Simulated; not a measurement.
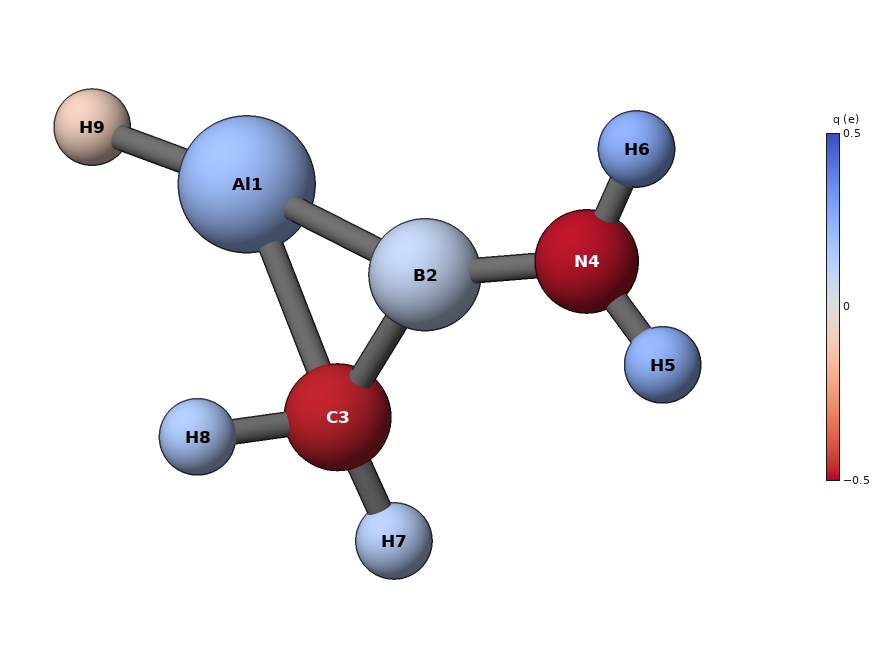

Atoms are coloured by their Mulliken charges. The geometry was computed by an optimisation with PBE0-D4/def2-TZVP. No frequency run is at hand to confirm it as a minimum. Properties computed with RKS PBE0-D4/def2-TZVP.

Which atom carries the highest charge (most positive or least negative)?

H6 (0.25 e).

And the lowest?

N4 (−0.48 e).

Give the Mulliken charges atom by atom.

```json
{"atom": "Al1", "value (e)": "0.19"}
{"atom": "B2", "value (e)": "0.09"}
{"atom": "C3", "value (e)": "−0.47"}
{"atom": "N4", "value (e)": "−0.48"}
{"atom": "H5", "value (e)": "0.23"}
{"atom": "H6", "value (e)": "0.25"}
{"atom": "H7", "value (e)": "0.12"}
{"atom": "H8", "value (e)": "0.15"}
{"atom": "H9", "value (e)": "−0.08"}
```

Mulliken values depend strongly on the basis set and can even reverse the polarity of a bond.

Run time: a run of the PBE0-D4/def2-TZVP calculation behind this (9 atoms in its input) took 42 s (wall time) on 2 threads of Intel Xeon Platinum 8259CL. The host was shared, so the time is rough. The program was a development build.
